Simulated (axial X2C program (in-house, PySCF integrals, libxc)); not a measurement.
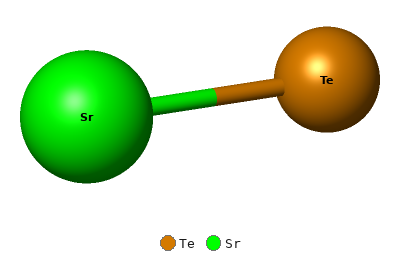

Figure 1. The molecule at the reference distance of 2.948 Å.

TeSr⁺: relativistic diatomic calculation

System: TeSr⁺, single determinant with Ω = 1/2 (not the lowest found).
Method: PBE0, two-component X2C with atomic mean-field Coulomb and Gaunt terms, Te dyall-cv3z, Sr dyall-cv3z (cores contracted) (axial X2C program (in-house, PySCF integrals, libxc)).

Input:
```
{"zs": [52, 38], "q": 1, "bas": ["dyall-cv3z", "dyall-cv3z"], "levels": ["PBE0", "HF", "r2SCAN"], "cc": true, "r0": 2.85, "thr": -1.0, "nmax": 90, "npts": 10, "nst": 2, "ntry": 6}
```

The line is the task of a batch: nuclear charges, charge, bases, the levels to run, a first guess of the distance and further settings. This report covers PBE0 with spin-orbit coupling. The log is that of the reference distance 2.948 Å, started from orbitals converged before.

Hardware: 1 thread of AMD EPYC (Zen 5), 24 GiB of memory available, shared host.

The run was one of a batch that the task file lists, launched with:
```bash
python <driver script> task.json out
```

Output:
```
two-component X2C + atomic mean field  PBE0
basis functions 257  fitting functions 1313  grid points 5803
iter        total energy     max residual
   1      -9968.258214459     7.53e-05
   2      -9968.258214509     2.87e-05
   3      -9968.258214528     3.90e-05
   4      -9968.258214532     9.88e-06
converged
one-electron -14403.38810722  Coulomb 4368.52201465  exact exchange -69.63792603  xc functional -213.07757843  nuclear repulsion 354.69951451  atomic mean-field constant -5.37613201
```

The points of the curve:

```csv
R (Å),E (hartree),"dipole (D; origin at the first atom, positive when the second is positive)",highest filled (eV),lowest empty (eV)
2.565,−9968.237386,15.40,−10.47,−8.53
2.683,−9968.249629,16.36,−10.11,−8.40
2.771,−9968.255159,17.04,−9.89,−8.26
2.860,−9968.257860,17.70,−9.69,−8.12
2.948,−9968.258215,18.35,−9.52,−7.98
3.051,−9968.256335,19.09,−9.34,−7.83
3.154,−9968.252628,19.80,−9.18,−7.69
3.287,−9968.246054,20.66,−9.00,−7.55
3.449,−9968.236423,21.62,−8.82,−7.43
```

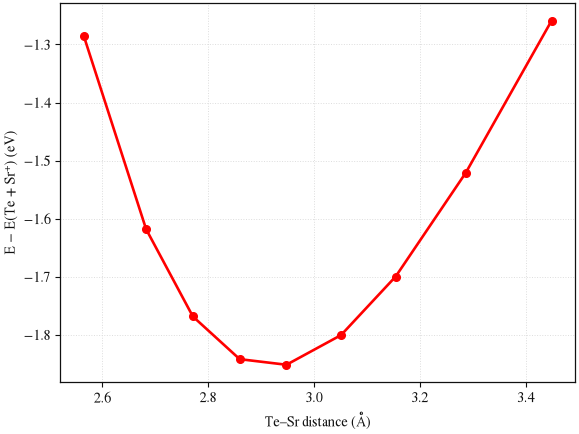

Figure 2. Energy at 9 bond lengths, for one set of occupations held fixed; the line joins the points. A polynomial of degree 6 through 9 points gives rₑ = 2.918 Å, ωₑ = 190.0 cm⁻¹, ωₑxₑ = 0.38 cm⁻¹ and Bₑ = 0.03775 cm⁻¹. The minimum lies 1.85 eV below Te + Sr⁺, each computed as one determinant at the same level.

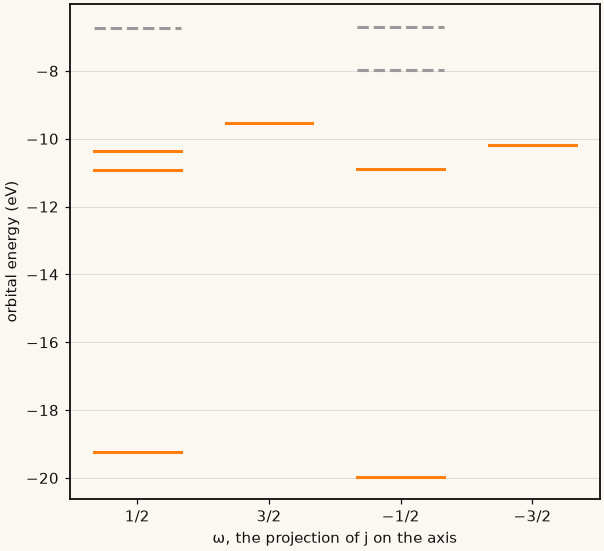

Figure 3. Orbital energies near the frontier at 2.95 Å, filled (solid) and empty (dashed). The highest filled spinor (3/2; 80 % Te p, 13 % Sr d) lies at −9.52 eV, the lowest empty one (−1/2; 76 % Te p, 12 % Sr d) at −7.98 eV.

Results in brief:

- outcome: converged
- bond length rₑ: 2.918 Å
- ωₑ: 190.0 cm⁻¹
- energy at the minimum: −9968.25832 hartree
- depth below the fragments: 1.85 eV
- wall time: 14 s
- peak memory: 0.65 GiB

Remarks:

Limits: 9 of the 10 points asked for were kept.
